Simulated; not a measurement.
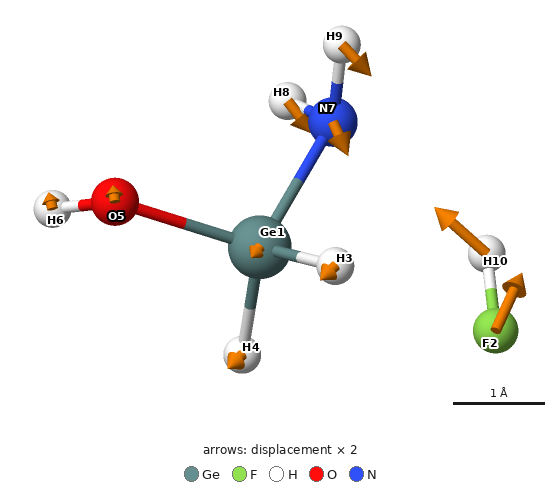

A relaxation of GeNH$_{6}$OF. The starting structure is drawn; orange arrows show the displacements, 2 times their true length. The two geometries are superimposed by the best rigid fit.

The picture is a ball-and-stick view, seen at a tilt.

The run was meant to prepare an end point of a later path (reaction) calculation, from a guessed geometry; whether the relaxed structure still is that end point isn't judged here.

Level of theory: RKS PBE0/def2-SVP. Set-up: no spin polarisation; force threshold 0.03 eV/Å; at most 50 steps.

What did the optimiser do to the structure, and how much energy did it gain?

Answer. After 6 geometry steps the energy has fallen by 23.2 kJ/mol. Largest force component: 0.84 eV/Å at the start, 0.01 eV/Å at the end. The largest move after the best rigid fit is that of F2, 0.41 Å. By element the largest moves are F 0.41 Å, H 0.39 Å, N 0.21 Å, O 0.10 Å, Ge 0.09 Å. Among the contacts that change: F2–H10 0.927 → 0.957 Å, Ge1–N7 1.888 → 1.866 Å, Ge1–O5 1.790 → 1.782 Å, O5–H6 0.958 → 0.963 Å.

Limits of the set-up: the start holds two separate molecules, 2.2 Å apart at their closest, whose relative position is a soft coordinate and is computed without a dispersion correction.

Cost: the PBE0/def2-SVP relaxation behind this (10 atoms in its input) took 22 s on 2 threads of Arm Neoverse V2, with a peak memory of 0.23 GiB. The command was `dft run input.yaml --threads 2 --pin off --max-ram 3072MiB --backend cpu --events-out ev --progress --plain --runs-dir out`. The host was shared, and the program was a development build.
